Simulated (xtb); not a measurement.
# CH3NO: geometry relaxation (part 3 of 3)

Continued. System: CH3NO (Nitrosomethane). Method: GFN1-xTB (xtb 6.7.1 later snapshot). The atoms were displaced at random from an optimised geometry.

Geometry of the input (Å):
```
C  -0.1547  0.3180  -0.2697
N  -0.1220  -0.8329  0.5916
O  1.0162  -1.0711  1.0351
H  -0.4009  -0.0041  -1.2675
H  -1.0354  0.7510  0.1481
H  0.7112  0.8994  -0.2721
```

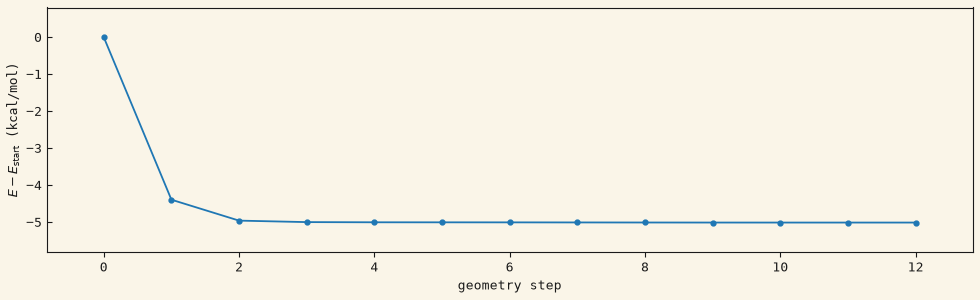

*Progress of the relaxation, step by step (steps are counted from 0).*

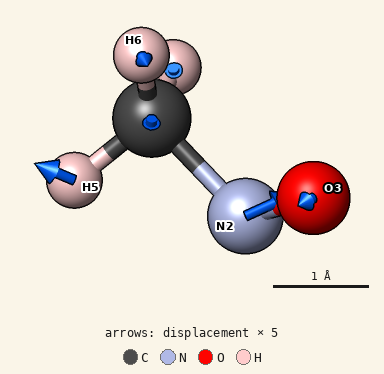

*The starting structure with the displacements as blue arrows, magnified 5 times (ball-and-stick view, seen at a tilt). The two geometries are laid on each other by the best rigid fit.*

Over 12 geometry steps the energy falls by 5.01 kcal/mol. The largest move after the best rigid fit is that of N2, 0.12 Å. Largest moves by element: N 0.12 Å, H 0.10 Å, O 0.05 Å, C 0.04 Å. Distances before and after: C1–H6 1.043 → 1.088 Å, N2–O3 1.245 → 1.203 Å, C1–N2 1.438 → 1.466 Å, C1–H5 1.067 → 1.087 Å. Among the angles that change: N2–C1–H5 96.3° → 106.3°, H5–C1–H6 117.4° → 112.0°, N2–C1–H6 115.4° → 110.9°. (Atoms are counted from 1 in the order of the input.)

Key numbers:

```csv
quantity,value
outcome,converged
electrons treated,18
total energy,−11.509296 hartree
dispersion energy,−0.000995 hartree
basis functions,18
HOMO,−11.53 eV
LUMO,−9.61 eV
dipole moment,3.33 D
peak memory,0.076 GiB
```

Remarks:

Settings noted for this run: method = gfn1-xtb; task = optimise; opt_level = vtight; x = {}; partner = base.

The xtb run behind this (6 atoms in its input) took 0.05 s (wall time) on one thread of Arm Neoverse V1. Command: `xtb struc.tmol --gfn 1 -o vtight | tee xtb.out`. The host was shared with other jobs, which can slow a run.
